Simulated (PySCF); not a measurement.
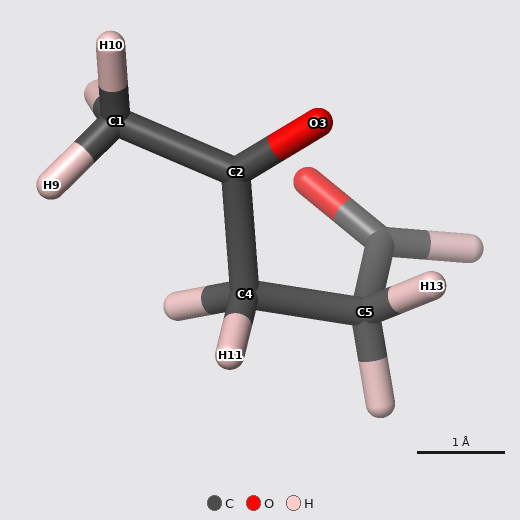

**Figure 1.** The structure (stick view, seen at a tilt; atoms are numbered from 1 in the order of the input).

NMR shielding calculation of C₅H₈O₂

C₅H₈O₂ (4-oxopentanal), computed with GIAO B3LYP/aug-cc-pVDZ NMR shielding, non-relativistic, gas phase (PySCF 2.14.0).

Some settings of this run were made unusual or wrong on purpose. The geometry comes from this level: GFN2-xTB. Figures and captions count atoms from 1; the log counts them from 0 in places.

Log
```
start from random orthonormal orbitals
final grid: 121432 points
cycle   1  E = -288.9012488245  dE = -2.429e+02  |g| = 1.070e+01  |ddm| = 1.504e+04
cycle   2  E = -194.8001017681  dE =  9.410e+01  |g| = 1.390e+01  |ddm| = 5.906e+02
cycle   3  E = -290.7293698273  dE = -9.593e+01  |g| = 9.192e+00  |ddm| = 5.951e+02
cycle   4  E = -269.8240195595  dE =  2.091e+01  |g| = 1.166e+01  |ddm| = 1.744e+02
cycle   5  E = -338.0037664086  dE = -6.818e+01  |g| = 4.301e+00  |ddm| = 1.663e+02
cycle   6  E = -338.0357412692  dE = -3.197e-02  |g| = 4.916e+00  |ddm| = 1.455e+01
cycle   7  E = -343.4473904325  dE = -5.412e+00  |g| = 2.422e+00  |ddm| = 1.088e+01
cycle   8  E = -344.5830854470  dE = -1.136e+00  |g| = 2.204e+00  |ddm| = 6.101e+00
cycle   9  E = -345.7368838779  dE = -1.154e+00  |g| = 6.125e-01  |ddm| = 3.237e+00
cycle  10  E = -345.7843874564  dE = -4.750e-02  |g| = 4.054e-01  |ddm| = 1.768e+00
cycle  11  E = -345.8186068558  dE = -3.422e-02  |g| = 2.411e-01  |ddm| = 7.896e-01
cycle  12  E = -345.8281078767  dE = -9.501e-03  |g| = 1.222e-01  |ddm| = 3.530e-01
cycle  13  E = -345.8319004635  dE = -3.793e-03  |g| = 4.857e-02  |ddm| = 2.709e-01
cycle  14  E = -345.8323897196  dE = -4.893e-04  |g| = 2.122e-02  |ddm| = 9.787e-02
cycle  15  E = -345.8324980408  dE = -1.083e-04  |g| = 5.964e-03  |ddm| = 5.062e-02
cycle  16  E = -345.8325060510  dE = -8.010e-06  |g| = 1.473e-03  |ddm| = 1.406e-02
cycle  17  E = -345.8325064604  dE = -4.094e-07  |g| = 3.945e-04  |ddm| = 2.921e-03
cycle  18  E = -345.8325064954  dE = -3.493e-08  |g| = 9.813e-05  |ddm| = 1.052e-03
cycle  19  E = -345.8325064974  dE = -2.080e-09  |g| = 2.904e-05  |ddm| = 2.996e-04
cycle  20  E = -345.8325064976  dE = -1.642e-10  |g| = 1.712e-05  |ddm| = 8.996e-05
converged SCF energy = -345.8325064976

GIAO shielding tensors (ppm)
atom      isotropic    diamagn.    paramagn.     s11        s22        s33       span
  0 C      162.798     216.618     -53.820    144.146    146.253    197.996     53.850
  1 C      -12.854     217.914    -230.769    -90.459    -59.879    111.775    202.234
  2 O     -237.724     404.266    -641.990   -743.379   -338.697    368.906   1112.285
  3 C      157.360     214.225     -56.866    139.289    147.859    184.931     45.641
  4 C      150.018     213.251     -63.233    119.135    145.541    185.378     66.242
  5 C       -5.351     240.641    -245.993    -98.038    -25.815    107.798    205.836
  6 O     -270.520     388.225    -658.745   -827.153   -362.354    377.948   1205.101
  7 H       29.298      27.634       1.664     26.487     28.983     32.425      5.937
  8 H       29.492      28.510       0.981     26.576     29.947     31.952      5.376
  9 H       29.950      25.942       4.008     26.959     28.288     34.601      7.642
 10 H       30.070      28.269       1.801     26.496     29.534     34.179      7.684
 11 H       28.602      30.815      -2.213     26.316     28.165     31.325      5.009
 12 H       28.190      28.545      -0.355     24.609     28.678     31.283      6.674
 13 H       29.446      28.207       1.239     26.213     28.422     33.704      7.491
 14 H       21.487      31.072      -9.586     19.042     20.167     25.250      6.208
```

This output came from the following input.

Input file
```
{"job": {"kind": "nmr", "xc": "B3LYP", "basis": "aug-cc-pVDZ", "pop": false, "scf": {"guess": "random", "max_cycle": 69}}, "charge": 0, "multiplicity": 1}
C      2.128347    -0.136349     0.587810
C      1.010942     0.052161    -0.398888
O      1.063800     0.826422    -1.319624
C     -0.208469    -0.822038    -0.148491
C     -1.473327    -0.114503    -0.624298
C     -1.803310     1.052794     0.259508
O     -1.202156     1.363629     1.248457
H      1.839180     0.359711     1.513433
H      2.285066    -1.190975     0.800050
H      3.044706     0.315950     0.218116
H     -0.063935    -1.751103    -0.704960
H     -0.282316    -1.061185     0.912276
H     -1.325824     0.268664    -1.637726
H     -2.333760    -0.787165    -0.644840
H     -2.683358     1.631977    -0.082736
```

The first line tells a small driver script what to run in PySCF; the rest is the geometry in Å.

Command:
```bash
OMP_NUM_THREADS=1 python <driver script> task.json out
```

What the run reported

| quantity | value |
| --- | --- |
| outcome | converged |
| total energy | −345.832506 hartree |
| HOMO | −7.08 eV |
| LUMO | −1.10 eV |
| dipole moment | 3.06 D |
| isotropic shielding, C | −12.9 to 162.8 ppm |
| isotropic shielding, O | −270.5 to −237.7 ppm |
| isotropic shielding, H | 21.5 to 30.1 ppm |
| hardware | 1 CPU thread, shared host |
| wall time | 48 s |
| peak memory | 0.85 GiB |

Diagnosis

Some settings of this run were drawn to be unusual or wrong. It converged; results that depend on the unusual settings are not reference values.

Hardware used: one thread of Arm Neoverse V1. The machine was shared with other jobs.
